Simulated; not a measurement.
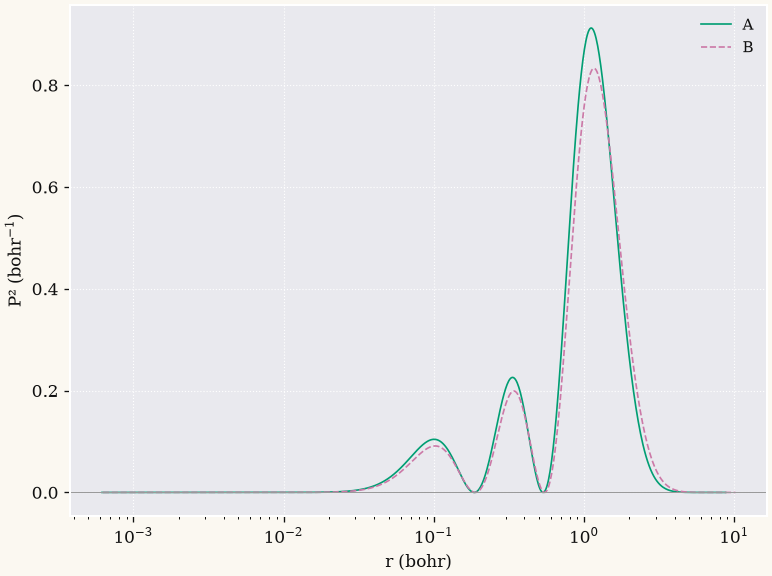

Two nuclei with the same 79 electrons, [Xe] 4f14 5d10 6s1 (high spin), were computed: Hg⁺; Tl²⁺. Method: scalar-relativistic Kohn-Sham, LB94 model potential, spin-polarised, spherical densities, finite nucleus; computed with the in-house radial solver.

The plot shows P² of the 5d down orbital in both runs (large components where relativistic).

Assign A and B.

A is Tl²⁺ (⟨r⟩ = 1.36 bohr, eigenvalue −40.8 eV); B is Hg⁺ (⟨r⟩ = 1.46 bohr, eigenvalue −25.7 eV). The larger nuclear charge pulls the orbital in.

Time and hardware: of two timed runs behind this, the shorter took 8.1 s of wall time and the longer 10 s, on one thread (processor not recorded).
